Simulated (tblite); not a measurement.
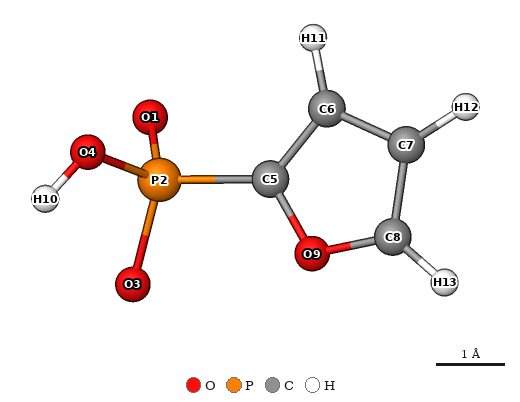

This is the input geometry for a relaxation of C$_{4}$H$_{4}$O$_{4}$P (charge −1). A ball-and-stick model, seen at a tilt.

Theory: GFN2-xTB geometry optimisation, gas phase (tblite).

```xyz
13

O     2.0818   -1.7528   -0.7679
P     1.7693   -0.3209   -0.4235
O     2.3082    0.6696   -1.6695
O     2.5739    0.1741    0.9888
C     0.0240   -0.0587   -0.1653
C    -0.8914   -0.8098    0.5237
C    -2.1250   -0.1660    0.4043
C    -1.8766    0.9584   -0.3670
O    -0.6018    0.9704   -0.6846
H     3.1846    0.9105    0.8536
H    -0.7054   -1.7275    1.0705
H    -3.0746   -0.4988    0.8432
H    -2.6713    1.6519   -0.6239
```

### Predict the outcome.

H10 moves most after the best rigid fit: 1.13 Å. By element the largest moves are H 1.13 Å, O 1.02 Å, C 0.47 Å, P 0.22 Å. Among the contacts that change: P2–O3 1.680 → 1.492 Å, P2–C5 1.784 → 1.846 Å, P2–O4 1.699 → 1.661 Å, C5–O9 1.312 → 1.347 Å. Among the angles between lasting bonds that change: O1–P2–O3 108.9° → 122.2°, O9–C8–H13 130.3° → 117.4°, P2–O4–H10 113.9° → 101.5°. Among other motions, torsion angles change about P2–C5 by about 60°, P2–O4 by about 30°. The energy falls by 1.304 eV in 107 geometry steps. The run took 2.3 s on 1 thread of Intel(R) Xeon(R) Processor @ 2.50GHz, with other jobs on the host.

Step by step:

```csv
step,"E − E(0), eV"
0,0.0000
1,-1.0013
2,-1.0583
3,-1.1062
4,-1.1626
5,-1.1758
6,-1.1952
7,-1.2104
8,-1.2232
9,-1.2321
10,-1.2365
15,-1.2441
20,-1.2520
25,-1.2593
30,-1.2645
36,-1.2661
41,-1.2676
46,-1.2692
51,-1.2699
56,-1.2700
61,-1.2712
66,-1.2771
71,-1.2838
76,-1.2868
81,-1.2943
87,-1.2989
92,-1.3015
97,-1.3036
102,-1.3039
107,-1.3040
```

Final geometry:

```xyz
13

O     2.1807   -1.8080    0.2452
P     1.8774   -0.4714   -0.3103
O     2.2215   -0.0966   -1.7124
O     2.5114    0.7004    0.6813
C     0.0849   -0.1224   -0.0377
C    -0.9414   -0.9976    0.1577
C    -2.1226   -0.2222    0.2285
C    -1.7255    1.0685    0.0641
O    -0.3927    1.1360   -0.1003
H     2.5453    1.4509    0.0916
H    -0.8438   -2.0600    0.2455
H    -3.1266   -0.5705    0.3824
H    -2.2728    1.9931    0.0469
```

The end point in the same view:

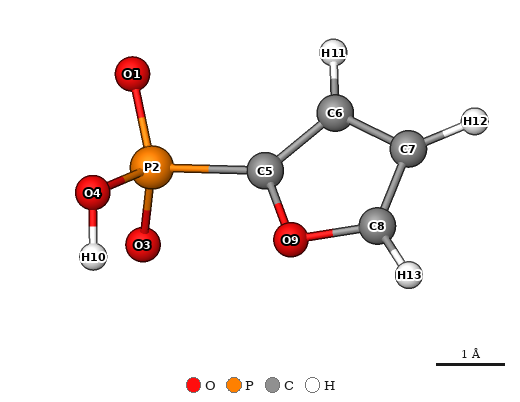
